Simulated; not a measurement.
Consider C$_{2}$H$_{3}$OSi (charge −1).

The calculation's input:

```
crystal:
  periodic: [false, false, false]
  atoms:
    - {symbol: O, position_ang: [-0.502450, -1.074130, 0.029058]}
    - {symbol: C, position_ang: [0.642521, -1.220994, 0.753319]}
    - {symbol: C, position_ang: [1.706253, -1.251433, 1.393905]}
    - {symbol: Si, position_ang: [-0.431503, 0.515419, -0.413125]}
    - {symbol: H, position_ang: [0.732198, 0.829615, -1.282699]}
    - {symbol: H, position_ang: [-0.470766, 1.447109, 0.744238]}
    - {symbol: H, position_ang: [-1.676252, 0.754423, -1.224697]}
basis:
  gaussian: {orbitals: "def2-TZVPPD.json"}
total_charge: -1
hamiltonian: {xc: pbe0, dispersion: d4}
output: {orbitals: {seedname: orbitals}}
```

Launched as:

```sh
dft run in.yaml --threads 2 --pin off --events-out ev --progress --plain --max-ram 4352MiB
```

Geometry: PBE0-D4/def2-TZVPD.

Theory: RKS PBE0-D4/def2-TZVPPD.

What can the converged electron density and electron localisation function tell about the bonding?

C–C (1.24 Å): ρ at the midpoint is about 2.6 e/Å³; the ELF peaks at about 0.85 between the atoms; a short, multiple covalent bond.
C–O (1.36 Å): ρ at the midpoint is about 2.2 e/Å³, with its minimum of 1.9 e/Å³ about 0.5 Å from C; the ELF peaks at about 0.85 between the atoms, as expected for a shared but strongly polarised pair.
Si–O (1.65 Å): ρ is about 1.2 e/Å³ halfway; the ELF peaks at about 0.90 between the atoms, as expected for a polar covalent bond.
Si–H (1.51 Å): ρ is about 0.78 e/Å³ halfway; the ELF climbs to about 1 towards the hydrogen, as it does in any bond to H.

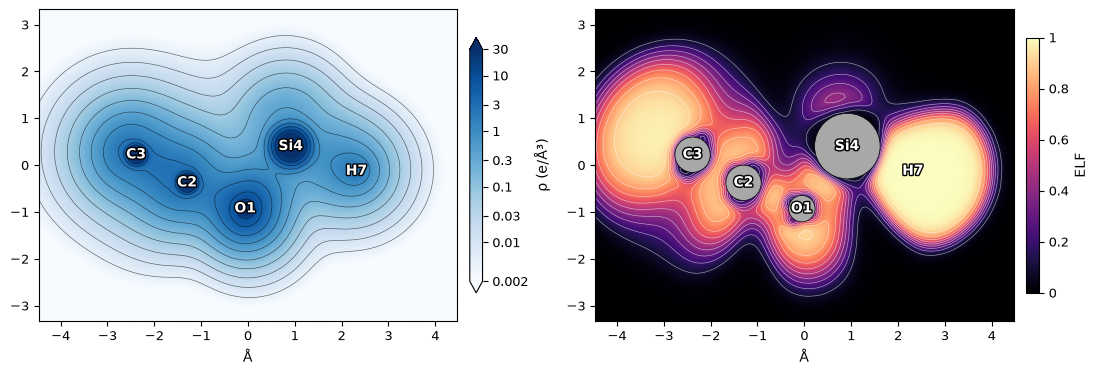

Computed electron density and electron localisation function on the plane of atoms O1, Si4 and H7, in this order. Grey discs cover the atomic cores in the ELF map. 

Timing: the PBE0-D4/def2-TZVPPD run behind this (7 atoms in its input) took 3.9 s of wall time on 2 threads of Arm Neoverse V1. The host was shared with other jobs. The program was a development build.
